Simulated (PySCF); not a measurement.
# Run report: C$_{6}$H$_{9}$F, NMR shielding calculation

- system: C$_{6}$H$_{9}$F
- method: GIAO HF/6-31G NMR shielding, non-relativistic, gas phase (PySCF 2.14.0)

The geometry comes from this level: GFN2-xTB. It belongs to a series of runs on one base structure; here: HF/6-31G; conv 1e-08. Figures and captions count atoms from 1; the log counts them from 0 in places.

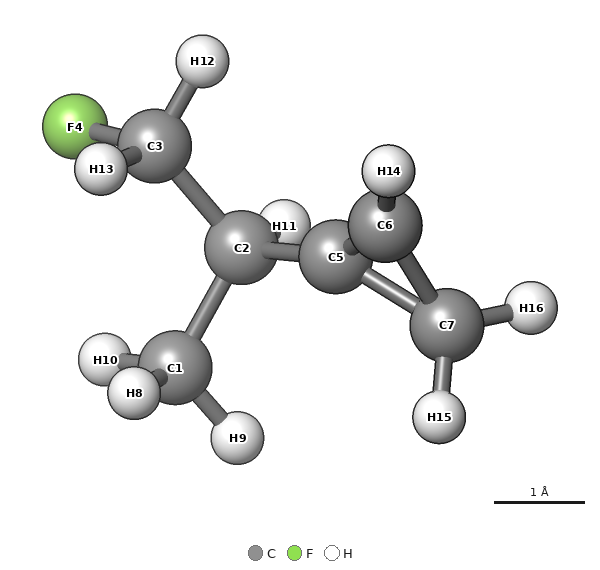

Figure 1. The structure (ball-and-stick view, seen at a tilt; atoms are numbered from 1 in the order of the input). Bond lengths as drawn: C–C 1.30 to 1.53 Å, C–F 1.37 Å and C–H 1.06 to 1.10 Å.

Input
```
{"job": {"kind": "nmr", "xc": "HF", "basis": "6-31G", "pop": false, "scf": {"conv": 1e-08}}, "charge": 0, "multiplicity": 1}
C     -1.198861    -1.186657     0.433488
C     -0.547333     0.023411    -0.244968
C     -1.255796     1.320907     0.146029
F     -2.544161     1.325052    -0.330729
C      0.876948     0.106938     0.113608
C      1.899128     0.707791     0.644794
C      2.170169    -0.655470     0.071172
H     -1.106402    -1.107281     1.514702
H     -0.715876    -2.104411     0.108139
H     -2.253668    -1.230866     0.174474
H     -0.631955    -0.102166    -1.332383
H     -0.754328     2.192713    -0.285911
H     -1.317595     1.425969     1.233647
H      2.340472     1.537693     1.137398
H      2.321206    -1.497796     0.737997
H      2.710452    -0.746884    -0.865383
```

The first line tells a small driver script what to run in PySCF; the rest is the geometry in Å.

Machine: 1 CPU thread, shared host.

Launch command:
```bash
OMP_NUM_THREADS=1 python <driver script> task.json out
```

Log
```
final grid: 127200 points
cycle   1  E = -331.5570801543  dE =  1.810e+00  |g| = 5.669e-01  |ddm| = 3.520e+00
cycle   2  E = -331.6362184334  dE = -7.914e-02  |g| = 3.087e-01  |ddm| = 1.037e+00
cycle   3  E = -331.6539227423  dE = -1.770e-02  |g| = 6.037e-02  |ddm| = 3.558e-01
cycle   4  E = -331.6551247872  dE = -1.202e-03  |g| = 1.466e-02  |ddm| = 1.208e-01
cycle   5  E = -331.6551877266  dE = -6.294e-05  |g| = 4.045e-03  |ddm| = 2.761e-02
cycle   6  E = -331.6551935964  dE = -5.870e-06  |g| = 1.625e-03  |ddm| = 9.206e-03
cycle   7  E = -331.6551945911  dE = -9.947e-07  |g| = 3.519e-04  |ddm| = 3.504e-03
cycle   8  E = -331.6551946580  dE = -6.690e-08  |g| = 5.439e-05  |ddm| = 1.161e-03
cycle   9  E = -331.6551946598  dE = -1.776e-09  |g| = 1.992e-05  |ddm| = 1.571e-04
converged SCF energy = -331.6551946598

GIAO shielding tensors (ppm)
atom      isotropic    diamagn.    paramagn.     s11        s22        s33       span
  0 C      191.851     243.505     -51.655    178.496    190.627    206.428     27.931
  1 C      177.000     233.544     -56.544    166.327    172.312    192.360     26.033
  2 C      129.714     241.769    -112.055     96.824    115.867    176.453     79.629
  3 F      459.423     472.448     -13.025    425.694    457.939    494.635     68.941
  4 C       81.009     251.699    -170.689    -82.333    123.134    202.227    284.559
  5 C      103.303     268.969    -165.666    -48.157    148.483    209.583    257.740
  6 C      209.612     254.555     -44.943    167.708    185.257    275.871    108.163
  7 H       32.885      29.601       3.284     29.137     30.362     39.156     10.019
  8 H       31.871      29.373       2.498     26.857     30.023     38.734     11.877
  9 H       31.578      29.680       1.899     26.213     30.297     38.225     12.012
 10 H       30.699      28.987       1.712     27.346     27.910     36.841      9.495
 11 H       28.474      29.624      -1.149     22.937     30.463     32.023      9.086
 12 H       28.888      29.715      -0.828     24.414     30.245     32.004      7.590
 13 H       26.552      31.761      -5.208     21.621     26.570     31.467      9.846
 14 H       32.349      32.297       0.052     26.627     28.945     41.475     14.848
 15 H       32.371      32.364       0.007     26.662     28.246     42.204     15.542
```

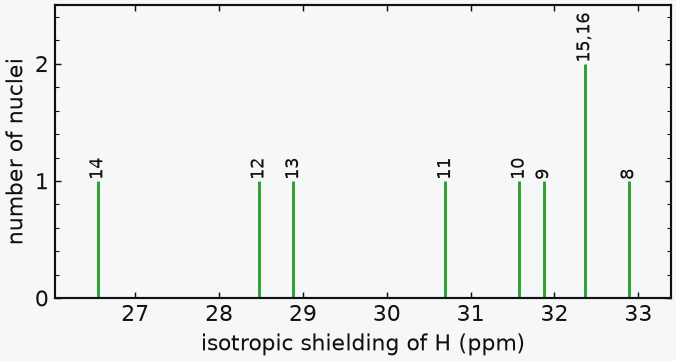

Figure 2. Isotropic shieldings of the hydrogen nuclei in this fixed geometry, labelled by atom number; shielding grows to the right, so chemical shift grows to the left. The least shielded is H14 (26.6 ppm), the most shielded H8 (32.9 ppm).

Results in brief

```csv
quantity,value
outcome,converged
total energy,−331.655195 hartree
HOMO,−9.48 eV
LUMO,4.61 eV
dipole moment,1.70 D
"isotropic shielding, C",81.0 to 209.6 ppm
"isotropic shielding, F",459.4 ppm
"isotropic shielding, H",26.6 to 32.9 ppm
wall time,3 s
peak memory,0.43 GiB
```

Settings chosen away from the usual ones: HF/6-31G; conv 1e-08.

Hardware: one thread of Arm Neoverse V1. The machine was shared with other jobs.
